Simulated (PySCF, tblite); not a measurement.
# CH₄OSe, a complex of two parts: NMR shifts, interaction energy, infrared bands, spin-spin couplings, core binding energies and electronic excitations, part 2 of 4

tblite 0.8.0 and PySCF 2.14.0. Atoms count from 0, parts from 1.

## Step 5: Coupled-cluster interaction energy: CCSD(T) and MP2

The job: settings as JSON, then the geometry in Å.

```
{"job": {"kind": "intercc", "basis": "aug-cc-pVDZ", "basis_mid": "aug-cc-pVTZ", "basis_large": "aug-cc-pVQZ"}, "charge": 0, "multiplicity": 1, "parts": [{"atoms": "0-3", "charge": 0, "multiplicity": 1}, {"atoms": "4-6", "charge": 0, "multiplicity": 1}]}
C      0.072811    -0.333845    -0.167412
O      0.807190    -1.261973     0.015977
H     -0.966987    -0.474581    -0.517795
H      0.397004     0.711370     0.004964
Se     3.661243     0.629815     1.221165
H      2.672760    -0.368855     0.777635
H      4.741356    -0.359433     1.154396
```

Level: CCSD(T)/aug-cc-pVDZ and MP2/aug-cc-pVTZ, aug-cc-pVQZ counterpoise interaction energy, frozen core, gas phase.

The program printed:

```text
part 1, own basis, geometry of the cluster
final grid: 33160 points
cycle   1  E = -113.8125894193  dE =  2.029e-01  |g| = 6.667e-01  |ddm| = 3.309e+00
cycle   2  E = -113.8566445583  dE = -4.406e-02  |g| = 5.793e-01  |ddm| = 1.280e+00
cycle   3  E = -113.9131256488  dE = -5.648e-02  |g| = 4.634e-02  |ddm| = 5.596e-01
cycle   4  E = -113.9140406427  dE = -9.150e-04  |g| = 1.922e-02  |ddm| = 9.979e-02
cycle   5  E = -113.9142373168  dE = -1.967e-04  |g| = 7.827e-03  |ddm| = 4.344e-02
cycle   6  E = -113.9142912516  dE = -5.393e-05  |g| = 2.709e-03  |ddm| = 2.444e-02
cycle   7  E = -113.9142952444  dE = -3.993e-06  |g| = 3.967e-04  |ddm| = 7.738e-03
cycle   8  E = -113.9142953220  dE = -7.765e-08  |g| = 5.571e-05  |ddm| = 1.367e-03
cycle   9  E = -113.9142953241  dE = -2.099e-09  |g| = 1.101e-05  |ddm| = 2.176e-04
cycle  10  E = -113.9142953242  dE = -7.250e-11  |g| = 1.734e-06  |ddm| = 3.902e-05
converged SCF energy = -113.9142953242

part 2, own basis, geometry of the cluster
final grid: 23824 points
cycle   1  E = -2401.0313694493  dE = -1.036e+00  |g| = 1.954e-01  |ddm| = 2.954e+00
cycle   2  E = -2401.0471945555  dE = -1.583e-02  |g| = 6.246e-02  |ddm| = 4.034e-01
cycle   3  E = -2401.0486672182  dE = -1.473e-03  |g| = 1.785e-02  |ddm| = 1.108e-01
cycle   4  E = -2401.0489133827  dE = -2.462e-04  |g| = 5.089e-03  |ddm| = 4.346e-02
cycle   5  E = -2401.0489300210  dE = -1.664e-05  |g| = 1.742e-03  |ddm| = 1.149e-02
cycle   6  E = -2401.0489316947  dE = -1.674e-06  |g| = 3.042e-04  |ddm| = 4.079e-03
cycle   7  E = -2401.0489317816  dE = -8.696e-08  |g| = 4.189e-05  |ddm| = 1.111e-03
cycle   8  E = -2401.0489317834  dE = -1.744e-09  |g| = 9.476e-06  |ddm| = 1.423e-04
cycle   9  E = -2401.0489317835  dE = -8.504e-11  |g| = 1.784e-06  |ddm| = 3.695e-05
converged SCF energy = -2401.0489317835

part 1, own basis, relaxed alone
final grid: 33160 points
cycle   1  E = -113.8131172125  dE =  2.052e-01  |g| = 6.655e-01  |ddm| = 3.308e+00
cycle   2  E = -113.8572270168  dE = -4.411e-02  |g| = 5.769e-01  |ddm| = 1.277e+00
cycle   3  E = -113.9131922568  dE = -5.597e-02  |g| = 4.626e-02  |ddm| = 5.576e-01
cycle   4  E = -113.9141033162  dE = -9.111e-04  |g| = 1.917e-02  |ddm| = 9.943e-02
cycle   5  E = -113.9142989283  dE = -1.956e-04  |g| = 7.797e-03  |ddm| = 4.331e-02
cycle   6  E = -113.9143523922  dE = -5.346e-05  |g| = 2.690e-03  |ddm| = 2.433e-02
cycle   7  E = -113.9143563196  dE = -3.927e-06  |g| = 3.914e-04  |ddm| = 7.673e-03
cycle   8  E = -113.9143563951  dE = -7.555e-08  |g| = 5.488e-05  |ddm| = 1.351e-03
cycle   9  E = -113.9143563972  dE = -2.046e-09  |g| = 1.085e-05  |ddm| = 2.161e-04
cycle  10  E = -113.9143563972  dE = -7.003e-11  |g| = 1.707e-06  |ddm| = 3.899e-05
converged SCF energy = -113.9143563972

part 2, own basis, relaxed alone
final grid: 23824 points
cycle   1  E = -2401.0314642298  dE = -1.032e+00  |g| = 1.953e-01  |ddm| = 2.957e+00
cycle   2  E = -2401.0472597843  dE = -1.580e-02  |g| = 6.246e-02  |ddm| = 4.041e-01
cycle   3  E = -2401.0487298400  dE = -1.470e-03  |g| = 1.782e-02  |ddm| = 1.108e-01
cycle   4  E = -2401.0489757173  dE = -2.459e-04  |g| = 5.054e-03  |ddm| = 4.350e-02
cycle   5  E = -2401.0489922723  dE = -1.655e-05  |g| = 1.735e-03  |ddm| = 1.150e-02
cycle   6  E = -2401.0489939100  dE = -1.638e-06  |g| = 3.031e-04  |ddm| = 4.042e-03
cycle   7  E = -2401.0489939961  dE = -8.614e-08  |g| = 4.176e-05  |ddm| = 1.107e-03
cycle   8  E = -2401.0489939979  dE = -1.736e-09  |g| = 9.377e-06  |ddm| = 1.425e-04
cycle   9  E = -2401.0489939980  dE = -8.504e-11  |g| = 1.734e-06  |ddm| = 3.678e-05
converged SCF energy = -2401.0489939980

cluster
final grid: 7104 points
cycle   1  E = -2514.9629311697  dE = -2.230e-03  |g| = 1.758e-02  |ddm| = 4.461e-01
cycle   2  E = -2514.9631214089  dE = -1.902e-04  |g| = 7.206e-03  |ddm| = 6.622e-02
cycle   3  E = -2514.9631502772  dE = -2.887e-05  |g| = 3.927e-03  |ddm| = 2.014e-02
cycle   4  E = -2514.9631573648  dE = -7.088e-06  |g| = 1.348e-03  |ddm| = 9.465e-03
cycle   5  E = -2514.9631582526  dE = -8.878e-07  |g| = 4.431e-04  |ddm| = 3.103e-03
cycle   6  E = -2514.9631584080  dE = -1.554e-07  |g| = 1.955e-04  |ddm| = 1.321e-03
cycle   7  E = -2514.9631584293  dE = -2.128e-08  |g| = 6.601e-05  |ddm| = 4.895e-04
cycle   8  E = -2514.9631584327  dE = -3.371e-09  |g| = 1.312e-05  |ddm| = 2.481e-04
cycle   9  E = -2514.9631584328  dE = -1.583e-10  |g| = 4.104e-06  |ddm| = 5.456e-05
converged SCF energy = -2514.9631584328

part 1 in the basis of the cluster
final grid: 7104 points
cycle   1  E = -113.9143570714  dE = -6.191e-05  |g| = 1.663e-03  |ddm| = 3.213e-01
cycle   2  E = -113.9143578465  dE = -7.751e-07  |g| = 2.156e-04  |ddm| = 3.139e-02
cycle   3  E = -113.9143578636  dE = -1.706e-08  |g| = 2.254e-05  |ddm| = 4.186e-03
cycle   4  E = -113.9143578638  dE = -2.470e-10  |g| = 1.415e-05  |ddm| = 2.340e-04
converged SCF energy = -113.9143578638

part 2 in the basis of the cluster
final grid: 7104 points
cycle   1  E = -2401.0489498631  dE = -2.058e-05  |g| = 7.455e-04  |ddm| = 1.781e-01
cycle   2  E = -2401.0489500326  dE = -1.695e-07  |g| = 1.264e-04  |ddm| = 1.548e-02
cycle   3  E = -2401.0489500365  dE = -3.821e-09  |g| = 4.695e-05  |ddm| = 1.932e-03
cycle   4  E = -2401.0489500367  dE = -2.879e-10  |g| = 4.222e-06  |ddm| = 2.468e-04
converged SCF energy = -2401.0489500367

Interaction energy (kcal/mol)
  counterpoise       -2.298
  uncorrected        -3.217
  dispersion part     0.000
  deformation         0.004
  binding            -2.294

Decomposition of the uncorrected value (kcal/mol)
  electrostatic      -3.822
  Pauli               5.405
  orbital            -1.542
  dispersion          0.000
  correlation        -3.259

Charge of each part in the cluster: 0.016 -0.016
part 1, own basis, geometry of the cluster
final grid: 33160 points
cycle   1  E = -113.8195387227  dE =  2.018e-01  |g| = 6.700e-01  |ddm| = 3.440e+00
cycle   2  E = -113.8635436220  dE = -4.400e-02  |g| = 5.827e-01  |ddm| = 1.253e+00
cycle   3  E = -113.9205522482  dE = -5.701e-02  |g| = 4.680e-02  |ddm| = 5.621e-01
cycle   4  E = -113.9214731127  dE = -9.209e-04  |g| = 1.940e-02  |ddm| = 8.912e-02
cycle   5  E = -113.9216716359  dE = -1.985e-04  |g| = 7.889e-03  |ddm| = 4.435e-02
cycle   6  E = -113.9217260794  dE = -5.444e-05  |g| = 2.781e-03  |ddm| = 2.646e-02
cycle   7  E = -113.9217302595  dE = -4.180e-06  |g| = 4.226e-04  |ddm| = 7.601e-03
cycle   8  E = -113.9217303461  dE = -8.655e-08  |g| = 5.858e-05  |ddm| = 1.228e-03
cycle   9  E = -113.9217303484  dE = -2.284e-09  |g| = 1.150e-05  |ddm| = 2.298e-04
cycle  10  E = -113.9217303484  dE = -7.896e-11  |g| = 1.875e-06  |ddm| = 3.595e-05
converged SCF energy = -113.9217303484

part 2, own basis, geometry of the cluster
final grid: 23824 points
cycle   1  E = -2401.0342003360  dE = -1.045e+00  |g| = 2.187e-01  |ddm| = 6.814e+00
cycle   2  E = -2401.0503942806  dE = -1.619e-02  |g| = 7.915e-02  |ddm| = 5.749e-01
cycle   3  E = -2401.0519558535  dE = -1.562e-03  |g| = 1.943e-02  |ddm| = 1.941e-01
cycle   4  E = -2401.0522351126  dE = -2.793e-04  |g| = 4.965e-03  |ddm| = 5.805e-02
cycle   5  E = -2401.0522569474  dE = -2.183e-05  |g| = 1.667e-03  |ddm| = 1.831e-02
cycle   6  E = -2401.0522578591  dE = -9.117e-07  |g| = 3.847e-04  |ddm| = 5.108e-03
cycle   7  E = -2401.0522579757  dE = -1.166e-07  |g| = 5.582e-05  |ddm| = 1.377e-03
cycle   8  E = -2401.0522579787  dE = -3.002e-09  |g| = 1.359e-05  |ddm| = 2.480e-04
cycle   9  E = -2401.0522579789  dE = -1.596e-10  |g| = 3.263e-06  |ddm| = 6.309e-05
converged SCF energy = -2401.0522579789

part 1, own basis, relaxed alone
final grid: 33160 points
cycle   1  E = -113.8200771936  dE =  2.041e-01  |g| = 6.688e-01  |ddm| = 3.439e+00
cycle   2  E = -113.8641383854  dE = -4.406e-02  |g| = 5.803e-01  |ddm| = 1.249e+00
cycle   3  E = -113.9206278617  dE = -5.649e-02  |g| = 4.673e-02  |ddm| = 5.599e-01
cycle   4  E = -113.9215447678  dE = -9.169e-04  |g| = 1.935e-02  |ddm| = 8.872e-02
cycle   5  E = -113.9217422034  dE = -1.974e-04  |g| = 7.859e-03  |ddm| = 4.417e-02
cycle   6  E = -113.9217961745  dE = -5.397e-05  |g| = 2.762e-03  |ddm| = 2.633e-02
cycle   7  E = -113.9218002868  dE = -4.112e-06  |g| = 4.171e-04  |ddm| = 7.538e-03
cycle   8  E = -113.9218003710  dE = -8.420e-08  |g| = 5.771e-05  |ddm| = 1.212e-03
cycle   9  E = -113.9218003733  dE = -2.226e-09  |g| = 1.133e-05  |ddm| = 2.269e-04
cycle  10  E = -113.9218003733  dE = -7.694e-11  |g| = 1.845e-06  |ddm| = 3.569e-05
converged SCF energy = -113.9218003733

part 2, own basis, relaxed alone
final grid: 23824 points
cycle   1  E = -2401.0343003936  dE = -1.041e+00  |g| = 2.187e-01  |ddm| = 6.819e+00
cycle   2  E = -2401.0504636617  dE = -1.616e-02  |g| = 7.922e-02  |ddm| = 5.748e-01
cycle   3  E = -2401.0520231456  dE = -1.559e-03  |g| = 1.944e-02  |ddm| = 1.946e-01
cycle   4  E = -2401.0523021860  dE = -2.790e-04  |g| = 4.978e-03  |ddm| = 5.797e-02
cycle   5  E = -2401.0523240031  dE = -2.182e-05  |g| = 1.694e-03  |ddm| = 1.832e-02
cycle   6  E = -2401.0523249384  dE = -9.354e-07  |g| = 3.824e-04  |ddm| = 5.165e-03
cycle   7  E = -2401.0523250551  dE = -1.166e-07  |g| = 5.563e-05  |ddm| = 1.376e-03
cycle   8  E = -2401.0523250581  dE = -2.979e-09  |g| = 1.349e-05  |ddm| = 2.473e-04
cycle   9  E = -2401.0523250582  dE = -1.801e-10  |g| = 3.222e-06  |ddm| = 6.289e-05
converged SCF energy = -2401.0523250582

cluster
final grid: 7104 points
cycle   1  E = -2514.9736376018  dE = -2.226e-03  |g| = 1.813e-02  |ddm| = 5.361e-01
cycle   2  E = -2514.9738326067  dE = -1.950e-04  |g| = 7.500e-03  |ddm| = 6.721e-02
cycle   3  E = -2514.9738621222  dE = -2.952e-05  |g| = 4.021e-03  |ddm| = 2.144e-02
cycle   4  E = -2514.9738696410  dE = -7.519e-06  |g| = 1.404e-03  |ddm| = 1.031e-02
cycle   5  E = -2514.9738705807  dE = -9.396e-07  |g| = 4.623e-04  |ddm| = 3.497e-03
cycle   6  E = -2514.9738707449  dE = -1.642e-07  |g| = 2.223e-04  |ddm| = 1.534e-03
cycle   7  E = -2514.9738707683  dE = -2.338e-08  |g| = 7.532e-05  |ddm| = 5.593e-04
cycle   8  E = -2514.9738707726  dE = -4.326e-09  |g| = 1.532e-05  |ddm| = 2.788e-04
cycle   9  E = -2514.9738707728  dE = -2.028e-10  |g| = 4.499e-06  |ddm| = 5.501e-05
converged SCF energy = -2514.9738707728

part 1 in the basis of the cluster
final grid: 7104 points
cycle   1  E = -113.9217556827  dE = -2.562e-05  |g| = 9.685e-04  |ddm| = 4.604e-01
cycle   2  E = -113.9217559439  dE = -2.612e-07  |g| = 1.109e-04  |ddm| = 4.384e-02
cycle   3  E = -113.9217559493  dE = -5.397e-09  |g| = 9.907e-06  |ddm| = 5.417e-03
cycle   4  E = -113.9217559494  dE = -7.222e-11  |g| = 1.538e-06  |ddm| = 3.539e-04
converged SCF energy = -113.9217559494

part 2 in the basis of the cluster
final grid: 7104 points
cycle   1  E = -2401.0522607270  dE = -4.375e-06  |g| = 3.151e-04  |ddm| = 1.749e-01
cycle   2  E = -2401.0522607609  dE = -3.397e-08  |g| = 3.673e-05  |ddm| = 1.625e-02
cycle   3  E = -2401.0522607616  dE = -6.962e-10  |g| = 8.462e-06  |ddm| = 2.209e-03
converged SCF energy = -2401.0522607616

Interaction energy (kcal/mol)
  counterpoise       -2.477
  uncorrected        -3.256
  dispersion part     0.000
  deformation         0.027
  binding            -2.450

Decomposition of the uncorrected value (kcal/mol)
  electrostatic      -3.784
  Pauli               5.400
  orbital            -1.543
  dispersion          0.000
  correlation        -3.329

Charge of each part in the cluster: 0.016 -0.016
part 1 in the basis of the cluster: E(HF) = -113.885877165  E2 = -0.332635374  E(CCSD corr) = -0.347088775  (T) = -0.011908088
part 2 in the basis of the cluster: E(HF) = -2400.974720483  E2 = -0.156794567  E(CCSD corr) = -0.177281293  (T) = -0.005057283
cluster: E(HF) = -2514.860627983  E2 = -0.492455278  E(CCSD corr) = -0.526409313  (T) = -0.017433674

Counterpoise interaction energy (kcal/mol)
  hf_small                  -0.019
  mp2_small                 -1.917
  ccsd_small                -1.299
  ccsdt_small               -1.593
  hf_large                   0.092
  mp2_large                 -2.477
  hf_middle                  0.094
  mp2_middle                -2.299
  scs_mp2_large             -1.760
  mp2_limit                 -2.606
  ccsdt_less_mp2             0.325
  ccsdt_limit_estimate      -2.281
  bsse_mp2_large             0.779
```

Run time: 4.9 min. Hardware: 1 thread of Intel Xeon Platinum 8175M at 2.50GHz, shared host; peak memory 1.9 GiB.

Contacts at this geometry (a selection, picked against the atoms' radii; other short pairs can be missing):

| atoms | distance (Å) | kind (by distance and angle) | angle (°) |
| --- | --- | --- | --- |
| H5···O1 | 2.20 | hydrogen bond | 161 |

Differences are taken before rounding.

| method | interaction energy (kcal/mol) | from CCSD(T), limit estimate (kcal/mol) |
| --- | --- | --- |
| HF/aug-cc-pVDZ | -0.02 | +2.26 |
| MP2/aug-cc-pVDZ | -1.92 | +0.36 |
| CCSD/aug-cc-pVDZ | -1.30 | +0.98 |
| CCSD(T)/aug-cc-pVDZ | -1.59 | +0.69 |
| HF/aug-cc-pVQZ | 0.09 | +2.37 |
| MP2/aug-cc-pVQZ | -2.48 | -0.20 |
| SCS-MP2/aug-cc-pVQZ | -1.76 | +0.52 |
| MP2, extrapolated | -2.61 | -0.32 |
| CCSD(T), limit estimate | -2.28 | 0 |

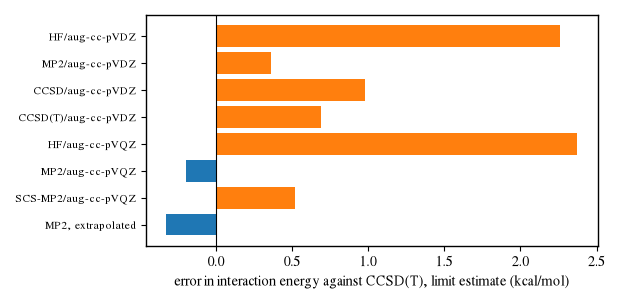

How far each level lands from CCSD(T), limit estimate.

## Step 6: Infrared spectrum: PBE0-D3(BJ)/def2-TZVPD

The job: settings as JSON, then the geometry in Å.

```
{"job": {"kind": "irdft", "xc": "PBE0", "basis": "def2-TZVPD", "disp": "d3bj", "grid": 3}, "charge": 0, "multiplicity": 1, "parts": [{"atoms": "0-3", "charge": 0, "multiplicity": 1}, {"atoms": "4-6", "charge": 0, "multiplicity": 1}]}
C      0.072811    -0.333845    -0.167412
O      0.807190    -1.261973     0.015977
H     -0.966987    -0.474581    -0.517795
H      0.397004     0.711370     0.004964
Se     3.661243     0.629815     1.221165
H      2.672760    -0.368855     0.777635
H      4.741356    -0.359433     1.154396
```

Method: PBE0-D3(BJ)/def2-TZVPD harmonic vibrations by differences of gradients, gas phase.

The program printed:

```text
coarse grid: 27584 points
cycle   1  E = -2516.7837110991  dE = -7.210e-01  |g| = 7.490e-01  |ddm| = 1.906e+00
cycle   2  E = -2516.4068017841  dE =  3.769e-01  |g| = 1.570e+00  |ddm| = 1.079e+00
cycle   3  E = -2516.8858945429  dE = -4.791e-01  |g| = 1.055e-01  |ddm| = 7.431e-01
cycle   4  E = -2516.8878075598  dE = -1.913e-03  |g| = 2.821e-02  |ddm| = 9.236e-02
cycle   5  E = -2516.8879923829  dE = -1.848e-04  |g| = 9.834e-03  |ddm| = 2.643e-02
cycle   6  E = -2516.8880139630  dE = -2.158e-05  |g| = 2.420e-03  |ddm| = 7.784e-03
cycle   7  E = -2516.8880150020  dE = -1.039e-06  |g| = 6.396e-04  |ddm| = 1.759e-03
final grid: 87856 points
cycle   8  E = -2516.8880467077  dE =  1.192e-07  |g| = 1.086e-03  |ddm| = 2.403e-03
cycle   9  E = -2516.8880460791  dE =  6.285e-07  |g| = 2.170e-03  |ddm| = 1.435e-03
cycle  10  E = -2516.8880469102  dE = -8.311e-07  |g| = 1.654e-04  |ddm| = 9.312e-04
cycle  11  E = -2516.8880469138  dE = -3.591e-09  |g| = 1.004e-05  |ddm| = 1.044e-04
cycle  12  E = -2516.8880469138  dE = -2.092e-11  |g| = 2.808e-06  |ddm| = 1.066e-05
converged SCF energy = -2516.8880469138

mode    cm-1     km/mol
  1     -77.0     11.51
  2      41.0      8.63
  3     104.6     33.12
  4     137.4      0.21
  5     195.2      3.86
  6     293.6      6.29
  7    1074.1      7.62
  8    1205.5      5.18
  9    1265.1     10.65
 10    1526.4     18.85
 11    1841.7    108.13
 12    2392.9     96.55
 13    2465.1      4.57
 14    2916.3     56.33
 15    2986.5    101.60
```

It took 12 min on 1 thread of Intel Xeon Platinum 8175M at 2.50GHz, shared host; peak memory 0.83 GiB.

The strongest bands and the atoms that carry them:

| cm⁻¹ | km/mol | atoms |
| --- | --- | --- |
| 105 | 33.1 | O1 73 %, Se4 10 % |
| 1526 | 18.9 | H3 47 %, H2 44 % |
| 1842 | 108.1 | C0 56 %, O1 38 % |
| 2393 | 96.5 | H5 98 % |
| 2916 | 56.3 | H3 59 %, H2 37 % |
| 2986 | 101.6 | H2 56 %, H3 33 %, C0 11 % |

Strongest bands of the parts alone (cm⁻¹, km/mol): part 1: 1849 (115), 2905 (71), 2965 (112); part 2: 1058 (3), 2455 (7), 2468 (6).

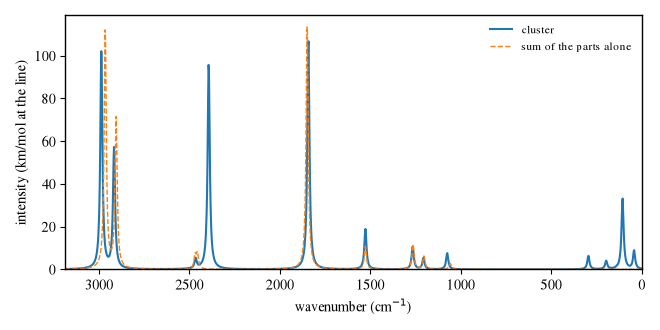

Infrared spectrum, unscaled, lines 14 cm⁻¹ wide, with the parts alone dashed.

On forming the cluster at 298.15 K and 1 atm (harmonic, kcal/mol): zero-point energy +1.08, all enthalpy terms beyond the electronic energy +0.74, −TΔS +7.57. 1 imaginary mode is left out of these sums, so they are not to be used.

(Part 2 of 4 ends here.)
